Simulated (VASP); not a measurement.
# Electron bands of 1T-MgI₂ monolayer

1T-MgI₂ monolayer; a = 4.157 Å in the plane. The bands below were calculated in VASP with the r²SCAN functional and spin–orbit coupling (a plane-wave cutoff of 350 eV and 9 × 9 × 1 k-points). Dots are the computed points. Zero is the top of the valence band.

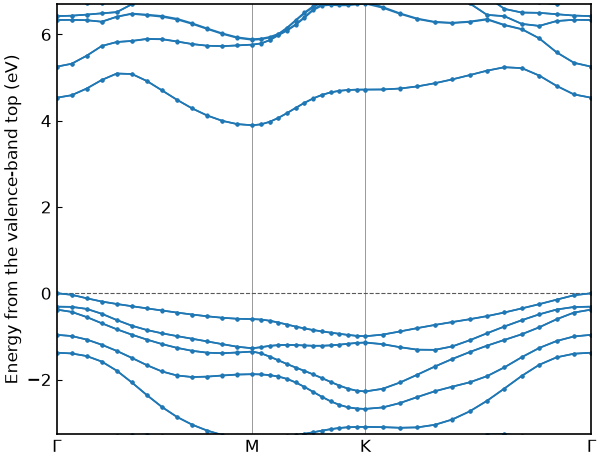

## Questions

1. Where on the path is the highest filled state?
2. Where is the bottom of the conduction band?
3. Is the gap on this path direct, and how large is it?

## Answers

1. At Γ.
2. At M.
3. Indirect, 3.89 eV; the smallest vertical gap is 4.49 eV.

Run time: 19 min on 4 MPI ranks of AMD EPYC 7R43 (Zen 3), shared host (VASP, SCF and bands, r2SCAN+rVV10, spin-orbit, MgI2, 3 atoms, k-mesh 9×9×1, cutoff 350 eV).
